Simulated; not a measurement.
# Layer-resolved density of states of Ta₂CS₂ MXene bilayer

The density of states of Ta₂CS₂ MXene bilayer, projected onto the atoms of each layer (PBE-D3(BJ), 18 × 18 k-points in the plane). Symbols along the top name the layers, the dashed line is the Fermi level. The brightest or darkest 1 % of values share one colour.

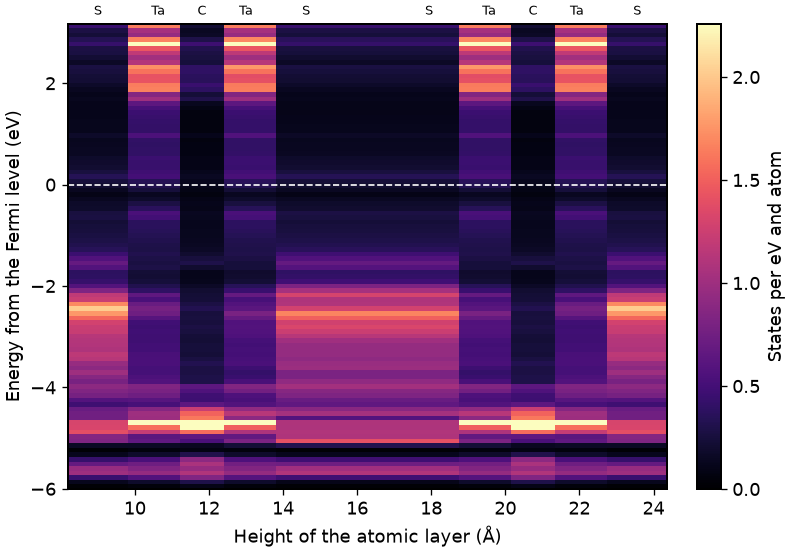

Within 1 eV of the Fermi level the Ta layers at 10.6, 13.0, 19.6 and 21.9 Å have the most states, 0.39 per eV and atom, and the C layers at 11.8 and 20.7 Å the fewest, 0.10. Only some of the empty bands were computed, so the map stops below the last of them and may lack states near its top. Spin–orbit coupling is left out. Whether such a sheet can be made isn't tested here.

Run time: 62 s on 4 threads of Arm Neoverse V1, shared host (SCF, bands and DOS, PBE-D3(BJ), Ta2CS2, 10 atoms, k-mesh 18×18×1, cutoff 420 eV).
